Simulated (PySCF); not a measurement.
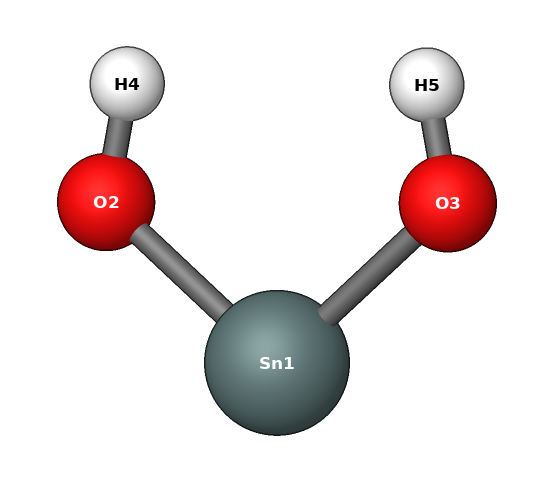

The questions are on Mulliken charges. The computed structure is the end point of a PBE0/def2-TZVP with core potentials optimisation. Properties computed with RKS-based PBE0, Sn def2-TZVP with ECP28, O def2-TZVP, H def2-TZVP; scalar-relativistic core potentials; density fitting (PySCF 2.14.0).

Give the Mulliken charges atom by atom.

```tsv
atom	value (e)
Sn1	0.80
O2	−0.70
O3	−0.70
H4	0.30
H5	0.30
```

Mulliken values depend strongly on the basis set and can even reverse the polarity of a bond.

Time and hardware: the PySCF run behind this (5 atoms in its input) took 42 s of wall time on 2 threads (processor not recorded).
